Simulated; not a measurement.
Density-of-states calculation of CmCl3 (part 2 of 2)

Continued. System: CmCl3 (8 atoms in the cell). Method: DFT PBE, spin-orbit coupling, plane waves, PAW; cutoff 420 eV, 4×4×2 k-mesh, Gaussian smearing of 0.05 eV. The structure was built on a prototype by a generator; it need not be a known phase.

Geometry of the input (Å; fractional positions):
```
5.4223  -0.0000  5.4223
-0.0000  5.4223  5.4223
-0.0000  -0.0000  10.8445
Cm 0.0000  0.0000  0.0000
Cl 0.5000  0.0000  0.7500
Cl -0.0000  0.0000  0.2500
Cl -0.0000  0.5000  0.7500
Cm -0.0000  0.0000  0.5000
Cl 0.5000  0.0000  0.2500
Cl -0.0000  0.0000  0.7500
Cl -0.0000  0.5000  0.2500
```

```
WARN: The input density's exchange-correlation potential varies sharply where the density is thin. Do not read a vacuum level from v_tot or v_xc, or from such a field of the output density. On a cell that repeats whose density bears no net charge and no dipole along the vacuum's axis use v_es (v_loc + v_h of the components); under efield.dipole_correction with no amplitude use v_es + v_field, which holds any external_charges[].barrier, or the levels of the report's work_function block, which leave it out; under a non-zero efield.amplitude the vacuum is tilted and has no level; on a cell that repeats and bears such a dipole with no correction it is tilted too, and efield.dipole_correction with no amplitude gives each side of its ramp a level where efield: is served; in a cell that repeats whose density bears a net charge (total_charge, or a fill off its count) it is curved and has none; of a slab under crystal.periodic whose density bears no net charge use v_es, which has a level on each side, short of where the two are joined; of another it falls or rises all the way out and has none; of a slab beside external_charges read slab_vacuum_level instead, which it has where they leave it neutral. The grid or the basis barely resolves most such structure, and the values can differ between equally converged runs; as a rule a tighter scf.convergence.dr2_threshold does not remove it. Where the density itself ripples (under the LDA too) a higher basis.ecutwfc lessens it. The files hold the spikes' plane waves up to the density's cutoff. Files: v_tot and the like, and their columns of v_z.tsv (output.write_potential); v_xc and the like, and their columns of v_comp_z.tsv (output.write_potential_components); where files of the output density stand in their place, no point of their own thin density is over the threshold below, and this is of outcome.potential() and, of a run that writes arrays (npy), the arrays of these names. Measured: with its Gaussian average of σ = 0.25 Å subtracted twice, the exchange-correlation potential is over 0.1 eV at 1300 of the grid points where the equally averaged density (valence and model cores) is under 1e-3 e/Å³, and 1.11 eV at the most among them, at an averaged density of 2.3e-4 e/Å³. See output.write_potential in the manual, Limitations
SCF converged after 17 iterations (14 of them on 94 bands)
Magnetization: |M| = 0.0000 μB,  M = (+0.0000, +0.0000, +0.0000) μB
Absolute magnetization: 13.2830 μB (∫|m|, with the PAW one-centre terms)
  site 0: m = (-0.0000, -0.0000, +6.2843) μB, |m| = 6.2843 μB  (R = 1.12 Å)
  site 1: m = (-0.0000, -0.0000, +0.0000) μB, |m| = 0.0000 μB  (R = 1.12 Å)
  site 2: m = (+0.0000, +0.0000, +0.0000) μB, |m| = 0.0000 μB  (R = 1.12 Å)
  site 3: m = (-0.0000, -0.0000, +0.0000) μB, |m| = 0.0000 μB  (R = 1.12 Å)
  site 4: m = (+0.0000, +0.0000, -6.2843) μB, |m| = 6.2843 μB  (R = 1.12 Å)
  site 5: m = (+0.0000, +0.0000, -0.0000) μB, |m| = 0.0000 μB  (R = 1.12 Å)
  site 6: m = (-0.0000, -0.0000, +0.0000) μB, |m| = 0.0000 μB  (R = 1.12 Å)
  site 7: m = (+0.0000, -0.0000, -0.0000) μB, |m| = 0.0000 μB  (R = 1.12 Å)
Free energy (F): -39107.296043 eV
Harris-Foulkes:  -39107.296043 eV  (|F-HF|=1.16e-10)
Internal energy: -39107.296043 eV  (E = F + TS)
E sigma→0 (E₀):  -39107.296043 eV
Fermi energy:    2.052360 eV
--- Per-component energies (eV) ---
  E_band       = -608.053894
  E_kinetic    = 1673.644743
  E_local      = -8720.304316  (includes V_loc(G=0)·N_el)
  E_nonlocal   = 1729.690411
  E_hartree    = 3380.963548
  E_xc         = -989.717507
  E_vxc        = -1109.980317  (∫ρ·V_xc dr)
  E_paw        = -31985.241164  (= ΣΔE_a)
  E_vpaw       = -943.032577  (= ΣTr[D̂ρ^β])
  E_aug_tail   = 0.000535  (compensation charges beyond the density's cutoff)
  E_ewald      = -4196.332293
  E_smearing   = -0.000000  (= −TS)
  E_closure    = 0.000000  (closes the sum)
  Σ components = -39107.296043   (vs F -39107.296043, Δ=0.00e0)
--- Forces (eV/Å), atoms counted from 1 ---
  atom   1  Cm     0.00000000    -0.00000000     0.00000000
  atom   2  Cl    -0.00000000    -0.00000000     0.00000000
  atom   3  Cl    -0.00000000    -0.00000000    -0.00000000
  atom   4  Cl     0.00000000     0.00000000     0.00000000
  atom   5  Cm    -0.00000000    -0.00000000     0.00000000
  atom   6  Cl    -0.00000000     0.00000000     0.00000000
  atom   7  Cl    -0.00000000    -0.00000000    -0.00000000
  atom   8  Cl     0.00000000     0.00000000    -0.00000000
  max |Σ_I F_I| component: 1.73e-18 eV/Å
--- Stress (GPa, compression-positive) ---
       -0.221944      -0.000000      -0.000000
       -0.000000      -0.221944      -0.000000
       -0.000000      -0.000000      -0.201448
  P = ⅓ Tr σ = -0.2151 GPa (-2.151 kbar)
--- Band table (eV; the first three rows and the last of 10) ---
  k-point 0: bands = ["-49.0990", "-49.0990", "-45.5165", "-45.5165", "-27.5652", "-27.5652", "-26.6234", "-26.6234", "-16.7972", "-16.7972", "-15.9390", "-15.9390", "-15.2205", "-15.2205", "-14.6460", "-14.6460", "-12.8611", "-12.8611", "-12.5837", "-12.5837", "-12.5780", "-12.5780", "-12.4784", "-12.4784", "-11.7597", "-11.7597", "-11.7025", "-11.7025", "-3.1146", "-3.1146", "-2.2812", "-2.2812", "-2.2716", "-2.2716", "-1.7925", "-1.7925", "-1.4435", "-1.4435", "-1.4398", "-1.4398", "-1.3729", "-1.3729", "-1.2960", "-1.2960", "-1.1829", "-1.1829", "-0.8314", "-0.8314", "-0.8267", "-0.8267", "-0.8057", "-0.8057", "-0.7554", "-0.7554", "-0.6346", "-0.6346", "-0.5729", "-0.5729", "-0.2647", "-0.2647", "0.0472", "0.0472", "0.0709", "0.0709", "0.1741", "0.1741", "0.2383", "0.2383", "0.2415", "0.2415", "0.3047", "0.3047", "0.5171", "0.5171", "0.5462", "0.5462", "0.8918", "0.8918", "3.3005", "3.3005", "3.3431", "3.3431", "3.5787", "3.5787", "3.8965", "3.8965", "3.9467", "3.9467", "4.0163", "4.0163", "4.3345", "4.3345", "4.7355", "4.7355", "4.7535", "4.7535", "5.0951", "5.0951", "5.7996", "5.7996", "6.8686", "6.8686"]
  k-point 1: bands = ["-49.0990", "-49.0990", "-45.5165", "-45.5165", "-27.5652", "-27.5652", "-26.6234", "-26.6234", "-16.7917", "-16.7917", "-15.8986", "-15.8986", "-15.3036", "-15.3036", "-14.7001", "-14.7001", "-12.6055", "-12.6055", "-12.5862", "-12.5862", "-12.3256", "-12.3256", "-12.2399", "-12.2399", "-12.1646", "-12.1646", "-12.0140", "-12.0140", "-2.3053", "-2.3053", "-2.2688", "-2.2688", "-1.8700", "-1.8700", "-1.8359", "-1.8359", "-1.7070", "-1.7070", "-1.6052", "-1.6052", "-1.1558", "-1.1558", "-1.1194", "-1.1194", "-1.0982", "-1.0982", "-1.0585", "-1.0585", "-0.9900", "-0.9900", "-0.9731", "-0.9731", "-0.7123", "-0.7123", "-0.6543", "-0.6543", "-0.5507", "-0.5507", "-0.2963", "-0.2963", "-0.1990", "-0.1990", "-0.1648", "-0.1648", "-0.0851", "-0.0851", "-0.0251", "-0.0251", "0.0573", "0.0573", "0.1931", "0.1931", "0.3643", "0.3643", "0.4495", "0.4495", "0.7851", "0.7851", "3.2152", "3.2152", "3.3228", "3.3228", "3.5353", "3.5353", "3.7372", "3.7372", "3.8631", "3.8631", "3.9892", "3.9892", "4.2275", "4.2275", "5.5785", "5.5785", "5.7567", "5.7567", "5.8674", "5.8674", "6.3750", "6.3750", "6.6574", "6.6574"]
  k-point 2: bands = ["-49.0990", "-49.0990", "-45.5165", "-45.5165", "-27.5652", "-27.5652", "-26.6234", "-26.6234", "-16.7946", "-16.7946", "-15.9242", "-15.9242", "-15.2504", "-15.2504", "-14.6733", "-14.6733", "-12.7888", "-12.7888", "-12.5812", "-12.5812", "-12.5351", "-12.5351", "-12.3257", "-12.3257", "-11.9826", "-11.9826", "-11.7353", "-11.7353", "-2.9236", "-2.9236", "-2.2812", "-2.2812", "-2.0518", "-2.0518", "-1.8396", "-1.8396", "-1.4787", "-1.4787", "-1.4345", "-1.4345", "-1.2711", "-1.2711", "-1.1828", "-1.1828", "-1.1698", "-1.1698", "-0.8606", "-0.8606", "-0.8292", "-0.8292", "-0.8068", "-0.8068", "-0.7480", "-0.7480", "-0.6483", "-0.6483", "-0.6138", "-0.6138", "-0.3378", "-0.3378", "-0.2104", "-0.2104", "-0.0729", "-0.0729", "0.0453", "0.0453", "0.0745", "0.0745", "0.2177", "0.2177", "0.3119", "0.3119", "0.3761", "0.3761", "0.5252", "0.5252", "0.8437", "0.8437", "3.2466", "3.2466", "3.3276", "3.3276", "3.5719", "3.5719", "3.8553", "3.8553", "3.9172", "3.9172", "3.9977", "3.9977", "4.2700", "4.2700", "4.8458", "4.8458", "5.3685", "5.3685", "5.6125", "5.6125", "6.2405", "6.2405", "6.8316", "6.8316"]
  k-point 9: bands = ["-49.0990", "-49.0990", "-45.5165", "-45.5165", "-27.5652", "-27.5652", "-26.6234", "-26.6234", "-16.7977", "-16.7977", "-15.9018", "-15.9018", "-15.2895", "-15.2895", "-14.6459", "-14.6459", "-12.7653", "-12.7653", "-12.6781", "-12.6781", "-12.5758", "-12.5758", "-12.2314", "-12.2314", "-11.9915", "-11.9915", "-11.7040", "-11.7040", "-2.8468", "-2.8468", "-2.5842", "-2.5842", "-2.2765", "-2.2765", "-1.5408", "-1.5408", "-1.4376", "-1.4376", "-1.3620", "-1.3620", "-1.2988", "-1.2988", "-0.8539", "-0.8539", "-0.8238", "-0.8238", "-0.8173", "-0.8173", "-0.7640", "-0.7640", "-0.7366", "-0.7366", "-0.6766", "-0.6766", "-0.6606", "-0.6606", "-0.6329", "-0.6329", "-0.6219", "-0.6219", "-0.5658", "-0.5658", "-0.2790", "-0.2790", "-0.0352", "-0.0352", "0.0363", "0.0363", "0.2192", "0.2192", "0.2908", "0.2908", "0.3143", "0.3143", "0.5069", "0.5069", "0.8568", "0.8568", "3.2992", "3.2992", "3.3531", "3.3531", "3.5699", "3.5699", "3.8143", "3.8143", "3.9179", "3.9179", "4.0142", "4.0142", "4.3283", "4.3283", "4.8944", "4.8944", "5.7334", "5.7334", "6.0373", "6.0373", "6.3568", "6.3568", "6.7018", "6.7018"]
--- Löwdin populations: 8 sites ---
  site symbol       q [e]
     0     Cm     17.2092
     1     Cl      7.2330
     2     Cl      7.2335
     3     Cl      7.2330
     4     Cm     17.2092
     5     Cl      7.2330
     6     Cl      7.2335
     7     Cl      7.2330
  spilling = 0.002339 (of n_electrons = 78.000000)
--- Occupation matrices: 2 shells (Löwdin-built; ε = 2.00e-2, provisional) ---
  Cm0 f_5F: site group Oh (m-3m)
  Cm0 f_5F spinor Tr n = 7.1845  λ = 0.001 0.019 0.020 0.020 0.042 0.045 0.052 0.996 0.997 0.997 0.999 0.999 0.999 1.000  [4× xyz 0.25 (T2u 0.73) G3/2u(0.52) | 3× z3 0.33 (T1u 0.98) G3/2u(0.59) | 7× x(x2-3y2) 0.14 (T2u 0.43) G3/2u(0.59)]
  Cm4 f_5F: site group Oh (m-3m)
  Cm4 f_5F spinor Tr n = 7.1845  λ = 0.001 0.019 0.020 0.020 0.042 0.045 0.052 0.996 0.997 0.997 0.999 0.999 0.999 1.000  [4× xyz 0.25 (T2u 0.73) G3/2u(0.52) | 3× z3 0.33 (T1u 0.98) G3/2u(0.59) | 7× x(x2-3y2) 0.14 (T2u 0.43) G3/2u(0.59)]
  Tr n, λ and their labels are of the run-group-symmetrised matrices; stabiliser: 32 of 192 elements of G0×{1,Θ} (closed), max defect 7.1e-15 at τ = 4.2e-3
```

File populations.tsv:
```
# site	symbol	l	j	q
# orbitals = lowdin
# n_electrons = 78.000000
# spilling = 0.002339
# projection_atom_Cm: [Xe 4f14 5d10] 5f7 6s2 6p6 6d1 7s2
0	Cm	0_6S	0.5	1.990472
0	Cm	0_7S	0.5	0.415787
0	Cm	1_6P	0.5	1.997054
0	Cm	1_6P	1.5	3.985186
0	Cm	2_6D	1.5	0.659310
0	Cm	2_6D	2.5	0.976965
0	Cm	3_5F	2.5	3.908217
0	Cm	3_5F	3.5	3.276243
1	Cl	0_3S	0.5	1.831208
1	Cl	1_3P	0.5	1.806154
1	Cl	1_3P	1.5	3.595684
2	Cl	0_3S	0.5	1.831094
2	Cl	1_3P	0.5	1.800375
2	Cl	1_3P	1.5	3.601989
3	Cl	0_3S	0.5	1.831208
3	Cl	1_3P	0.5	1.806154
3	Cl	1_3P	1.5	3.595684
4	Cm	0_6S	0.5	1.990472
4	Cm	0_7S	0.5	0.415787
4	Cm	1_6P	0.5	1.997054
4	Cm	1_6P	1.5	3.985186
4	Cm	2_6D	1.5	0.659310
4	Cm	2_6D	2.5	0.976965
4	Cm	3_5F	2.5	3.908217
4	Cm	3_5F	3.5	3.276243
5	Cl	0_3S	0.5	1.831208
5	Cl	1_3P	0.5	1.806154
5	Cl	1_3P	1.5	3.595684
6	Cl	0_3S	0.5	1.831094
6	Cl	1_3P	0.5	1.800375
6	Cl	1_3P	1.5	3.601989
7	Cl	0_3S	0.5	1.831208
7	Cl	1_3P	0.5	1.806154
7	Cl	1_3P	1.5	3.595684
```

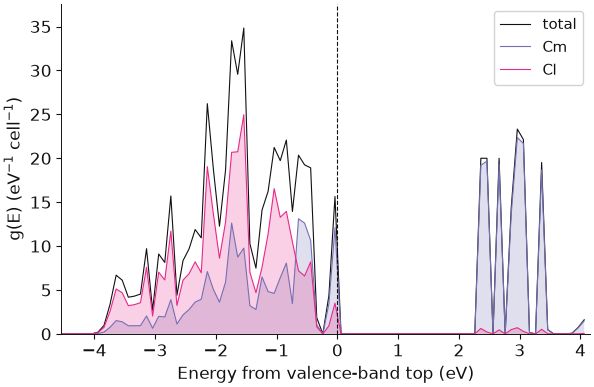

Density of states (projected on Löwdin-orthogonalised atomic shells), with energies from the valence-band top. There is a gap of 2.32 eV on the k-point mesh.

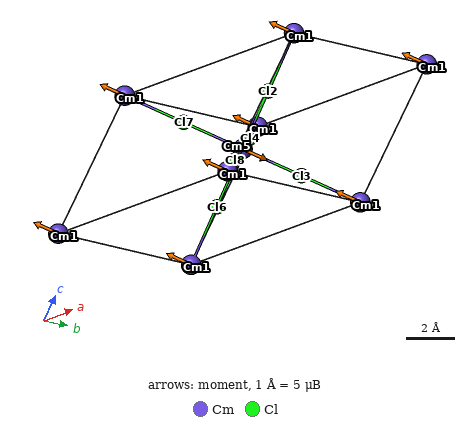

Magnetic moments of the sites as orange arrows (ball-and-stick view of the reduced cell, seen at an oblique angle; atoms are numbered from 1 in the order of the input); small moments hardly show. Site moments: Cm1, Cm5 (5.86 μB). They are counted near the atoms and needn't add up to the moment of the cell.

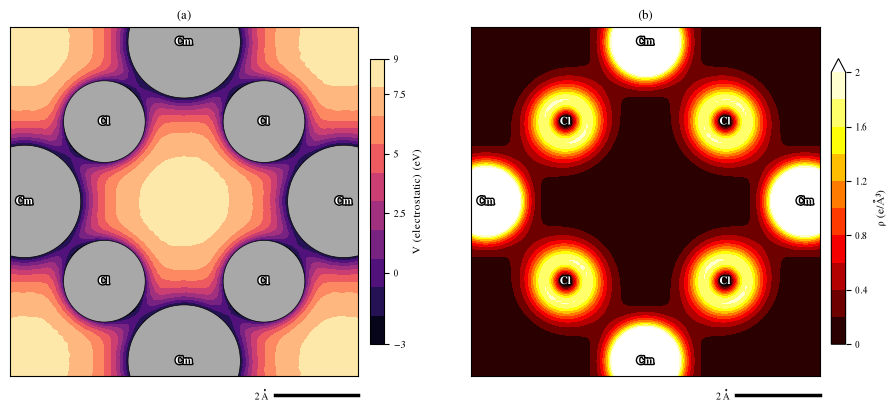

(a) electrostatic potential energy of an electron; (b) valence pseudo-density on the (100) plane of the calculation cell. Grey discs, where drawn, cover atomic cores. The section cuts through Cm and Cl sites. Cm–Cl (2.71 Å): ρ at the midpoint is about 0.35 e/Å³. Away from the nuclei the density in this plane falls to 0.003 e/Å³ at its lowest. Outside the cores the potential energy rises away from the atoms and is highest about 2.5 Å from the nearest atoms; outside the discs it spans about 11 eV, and its zero is arbitrary. In a PAW calculation such maps are meaningful between the atoms, not at the nuclei.

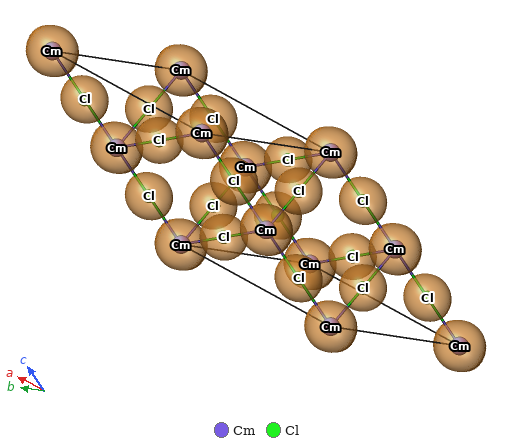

Isosurface of the valence electron density at 0.5 e/Å³ (orange), seen at an oblique angle. Sticks mark near contacts. The outline is the calculation cell. At this value the density breaks into separate islands; it holds about 75 % of the electrons treated as valence (semicore included). It is pinched off along the Cm–Cl (2.71 Å) contacts. On the grid the lowest density along these lines, outside the cores, is 0.34 e/Å³ (Cm–Cl, 2.71 Å).

Key numbers:

```json
{"quantity": "outcome", "value": "converged"}
{"quantity": "space group (tolerance 0.01 Å)", "value": "Pm-3m (221)"}
{"quantity": "electrons treated", "value": "78"}
{"quantity": "free energy", "value": "−39107.2960 eV"}
{"quantity": "Fermi energy", "value": "2.052 eV"}
{"quantity": "gap on the k-point mesh", "value": "2.32 eV"}
{"quantity": "net moment of the cell", "value": "0.00 μB"}
{"quantity": "integrated absolute moment", "value": "13.28 μB"}
{"quantity": "pressure", "value": "−0.22 GPa"}
{"quantity": "largest force (length of the vector)", "value": "under 0.001 eV/Å"}
{"quantity": "wall time", "value": "3.4 min (CPU time 6.7 min)"}
{"quantity": "peak memory", "value": "1.9 GiB"}
```

The electronic state found may not be the lowest one. The program warns: the SCF threshold is looser than advised for the printed stress; the exchange-correlation potential is rough where the density is thin. Semilocal DFT without U tends to delocalise the f electrons of such compounds and to underestimate the gap.
